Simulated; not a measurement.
**Run report: Be, single-point calculation**

Be (Fm-3m, 1 atom in the cell), computed with DFT, PBE, PAW with the program's default frozen-core files, scalar-relativistic, no spin polarisation.

Its volume is 0.43 times that of the source entry. It belongs to a series of runs on one base structure; here: volume scaled by 0.429, to set the pressure. Figures and captions count atoms from 1; the log counts them from 0 in places.

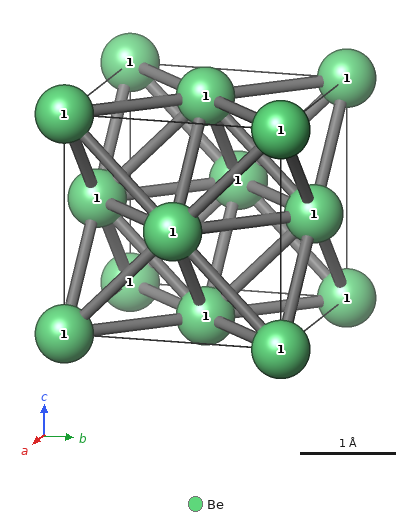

*The input geometry (ball-and-stick view of the cell 4 times as large as that of the calculation, set on its symmetry axes, seen slightly off an axis; atoms are numbered from 1 in the order of the input). An atom can appear more than once, as a periodic image.*

Near neighbours in the periodic cell (some may lie outside the picture): Be has 12 Be at 1.68 Å.

Input
```yaml
crystal:
  lattice:
    - [0.0, 1.190883713, 1.190883713]
    - [1.190883713, 0.0, 1.190883713]
    - [1.190883713, 1.190883713, 0.0]
  atoms:
    - { symbol: Be, position: [0.0, 0.0, 0.0] }
kpoints:
  mp_grid: { grid: [27, 27, 27] }
scf:
  occupations: { method: fermi_dirac, width: 0.08 }
hamiltonian:
  xc: pbe
  pseudopotentials: { kind: paw }
output:
  forces: true
  stress: true
  eigenvalues: true
```

Hardware: 1 thread of Arm Neoverse V2, 112 GiB of memory available, shared host.

Launch command:
```bash
dft run input.yaml --threads 1 --pin off --max-ram 3584MiB --backend cpu --events-out ev --progress --plain --runs-dir out
```

Output
```
Engine: dft, aarch64-unknown-linux-gnu
Pseudopotentials: kind: paw
Pseudopotential: Be, paw, valence charge 2, recommended cutoff 420 eV (normal), Be.paw
Functional definition: PBE
  parameter kappa = 0.804
  parameter beta = 0.06672455060314922
  exchange = pbe_x(kappa = kappa, mu = beta*pi^2/3)
  correlation = pbe_c(beta = beta)
Crystal: 1 atoms, lattice volume = 3.378 Å³
Basis set: ecut = 420 eV, 59 PW (Γ), exchange–correlation on 24×24×24 points (8 copies of the dense FFT grid, shifted against one another)
Bands: 5, of which v1, the nominal top of the filled ones, is band 1 counted from 1 (0 counted from 0)
Symmetry: 48 space group operations
Space group: Fm-3m (ITA 225), of the structure as read, at distance tolerance 1.5e-5 Å
k-points: 560 of 19683
Non-local potential: Be, projectors of the file, l = 0: 2, l = 1: 2, l = 2: 1
PAW form: soft (Blöchl's): semilocal exchange-correlation on the pseudo side does not see the compensation charge
PAW one-centre angular grid: Be, 110 points (default); XC on 64 Gauss nodes
Initial density: superposition of atomic densities (neutral atoms: chi_scale 0, normalization atom), corrected by the library's trained network
Initial wavefunctions: pseudopotential atomic-orbital guess
Functional: x = pbe(κ = 0.804, μ = 0.2195149727645171), c = pbe(β = 0.06672455060314922)
SCF iter   1: F=—  HF=-89.548272 eV  |F-HF|=—  |Δ(HF+E_count)|=         —  Δρ=1.91e-2  dr2=3.60e-3  ethr=1.77e-3  ⟨swp⟩=3.2  Hψ=23243  notcnv=0
preconditioner: auto → none  [metal: Δε(μ)=0.155 eV  Ē_g=33.410 eV  σ=0.080 eV  W_gap=0.44  n_scr=0 (ndim 8)  ℏωp=28.6 eV  f_vac=0.000  D(μ)=0.03/eV (n_scr^D=0)]
SCF iter   2: F=—  HF=-89.547670 eV  |F-HF|=—  |Δ(HF+E_count)|=   6.02e-4  Δρ=9.68e-3  dr2=9.24e-4  ethr=1.80e-4  ⟨swp⟩=1.0  Hψ=7280  notcnv=0
SCF iter   3: F=—  HF=-89.547589 eV  |F-HF|=—  |Δ(HF+E_count)|=   8.01e-5  Δρ=4.48e-5  dr2=1.81e-8  ethr=4.62e-5  ⟨swp⟩=1.0  Hψ=2808  notcnv=0
SCF iter   4: F=—  HF=-89.547584 eV  |F-HF|=—  |Δ(HF+E_count)|=   5.24e-6  Δρ=6.77e-6  dr2=3.47e-10  ethr=9.05e-10  ⟨swp⟩=2.3  Hψ=3548  notcnv=0
iter 5 did not close the SCF: its close was put off for the readings that it lacked (scf_convergence_deferred on its scf_iter line)
SCF iter   5: F=-89.547584 eV  HF=-89.547584 eV  |F-HF|=8.95e-13  |Δ(HF+E_count)|=  6.07e-10  Δρ=4.05e-7  dr2=8.37e-13  ethr=1.74e-11  ⟨swp⟩=2.0  Hψ=3380  notcnv=0
SCF iter   6: F=-89.547584 eV  HF=-89.547584 eV  |F-HF|=7.11e-14  |Δ(HF+E_count)|=  8.67e-13  Δρ=6.63e-8  dr2=2.34e-14  ethr=1.00e-12  ⟨swp⟩=1.4  Hψ=9385  notcnv=0
SCF 1 converged in 6 iterations: F = -89.547584 eV  dr2 = 2.34e-14
  greatest PAW one-centre occupation: 0.652 electrons in one spin orbital (limit 2), on the Be atom at site 0 (counted from 0), in its partial waves of l = 1
```

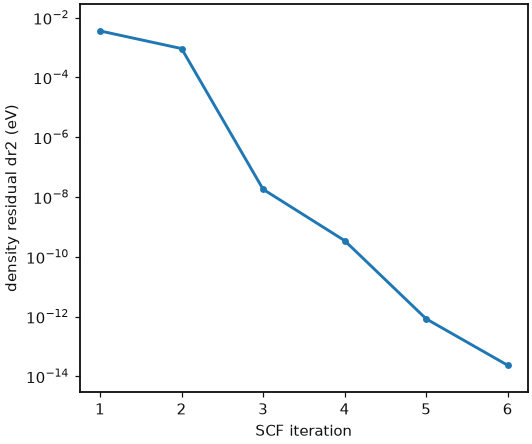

*Convergence of the self-consistent field: density residual dr2 against the SCF iteration.*

The residual falls at every step.

```
SCF converged after 6 iterations
Free energy (F): -89.547584 eV
Harris-Foulkes:  -89.547584 eV  (|F-HF|=7.11e-14)
Internal energy: -89.546845 eV  (E = F + TS)
E sigma→0 (E₀):  -89.547215 eV
Entropy (-TS):   -0.000739 eV (-0.739 meV/atom)
Fermi energy:    19.658359 eV
--- Per-component energies (eV) ---
  E_band       = 22.040959
  E_kinetic    = 36.608261
  E_local      = 6.452257  (includes V_loc(G=0)·N_el)
  E_nonlocal   = 8.060218
  E_hartree    = 0.114413
  E_xc         = -24.450481
  E_vxc        = -26.694596  (∫ρ·V_xc dr)
  E_paw        = -60.893364  (= ΣΔE_a)
  E_vpaw       = -2.614006  (= ΣTr[D̂ρ^β])
  E_aug_tail   = -0.000001  (compensation charges beyond the density's cutoff)
  E_ewald      = -55.438149
  E_smearing   = -0.000739  (= −TS)
  E_closure    = 0.000000  (closes the sum)
  Σ components = -89.547584   (vs F -89.547584, Δ=0.00e0)
--- Forces (eV/Å), atoms counted from 1 ---
  atom   1  Be     0.00000000     0.00000000     0.00000000
  max |Σ_I F_I| component: 7.70e-33 eV/Å
--- Stress (GPa, compression-positive) ---
      418.769289      -0.000000       0.000000
        0.000000     418.769289      -0.000000
        0.000000      -0.000000     418.769289
  P = ⅓ Tr σ = 418.7693 GPa (4187.693 kbar)
--- Band table (eV; the first three rows and the last of 560) ---
  k-point 0: bands = ["3.3962", "57.4045", "57.4045", "57.4045", "69.6015"]
  k-point 1: bands = ["3.4418", "56.4846", "57.1933", "57.1933", "68.3218"]
  k-point 2: bands = ["3.5794", "54.0282", "56.6382", "56.6382", "67.4526"]
  k-point 559: bands = ["20.8846", "21.2554", "25.0151", "45.9604", "66.1336"]
```

Summary

| quantity | value |
| --- | --- |
| outcome | converged |
| space group (tolerance 0.01 Å) | Fm-3m (225) |
| electrons treated | 2 |
| free energy | −89.5476 eV |
| Fermi energy | 19.658 eV |
| pressure | 418.77 GPa |
| largest force (length of the vector) | under 0.001 eV/Å |
| wall time | 1.2 s |
| peak memory | 0.26 GiB |

Remarks

The cell is under a pressure of 419 GPa at this level, so it is not at its equilibrium volume.
